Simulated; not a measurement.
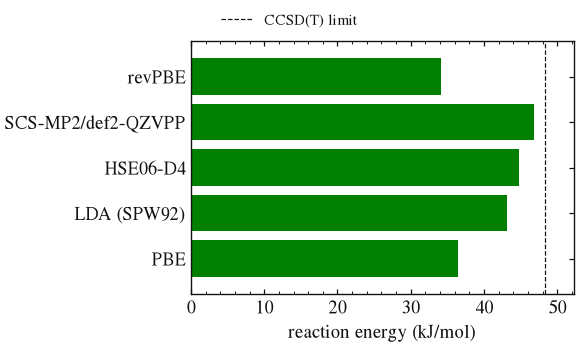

Electronic reaction energy of C₃H₆Cl₂ (CC(C)(Cl)Cl) + HCl (Cl) → C₂H₃Cl₃ (CC(Cl)(Cl)Cl) + CH₄ (C) (SMILES in brackets) at several levels (functionals in def2-TZVPP unless a basis is named), isolated molecules at PBE0-D4 triple-zeta geometries, minima by their frequencies, no zero-point or thermal terms. The line is frozen-core CCSD(T) at the basis limit (MP2 extrapolated from triple and quadruple zeta, plus CCSD(T) less MP2 in a smaller set). No dispersion term is added to revPBE and PBE. The distance of SCS-MP2/def2-QZVPP to the limit includes basis error.

What range do the values span, the line included?

From 34.1 kJ/mol (revPBE) to 48.4 kJ/mol (CCSD(T) limit).

Give the values.

```csv
level,kJ/mol,less CCSD(T) limit
revPBE,34.1,−14.2
SCS-MP2/def2-QZVPP,46.8,−1.5
HSE06-D4,44.7,−3.6
LDA (SPW92),43.1,−5.3
PBE,36.4,−11.9
CCSD(T) limit,48.4,0.0
```
